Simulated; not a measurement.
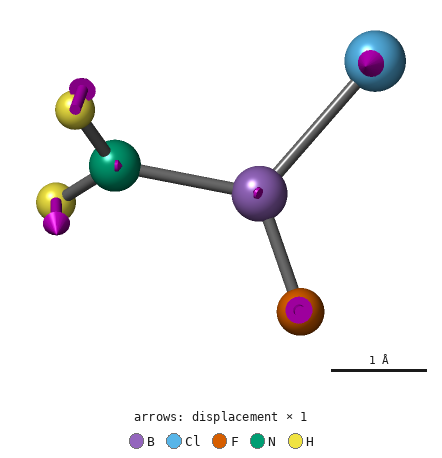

A relaxation of BNH₂ClF. The starting structure is drawn; purple arrows show the displacements, at their true length. The two geometries are superimposed by the best rigid fit.

Style: ball-and-stick. Shown face on.

The run prepares the start of a later molecular dynamics calculation, from a guessed geometry.

Method: RKS PBE-D4/6-31G*. Settings: no spin polarisation; force threshold 0.02 eV/Å; at most 40 steps.

Which element moves most?

Answer. Hydrogen: up to 0.70 Å, against 0.43 Å for chlorine.

Describe the change and its energy.

Answer. The energy falls by 110.3 kJ/mol in 6 geometry steps. Largest force component: 3.4 eV/Å at the start, 0.011 eV/Å at the end. The largest move after the best rigid fit is that of an H atom, 0.70 Å. Largest moves by element: H 0.70 Å, Cl 0.43 Å, F 0.42 Å, B 0.08 Å, N 0.08 Å. Near-neighbour distances that change, for instance: B–N 1.550 → 1.401 Å, B–Cl 1.860 → 1.785 Å, H–N 1.060 → 1.016 Å, B–F 1.320 → 1.341 Å. Among the angles between lasting bonds that change: H–N–H 120.0° → 115.0°, B–N–H 120.0° → 123.0°. Among other motions, groups turn about B–N by about 65°. The run took 12 s on 1 thread of Intel(R) Xeon(R) Platinum 8375C CPU @ 2.90GHz (Ice Lake), on a shared host, peak memory 0.17 GiB.
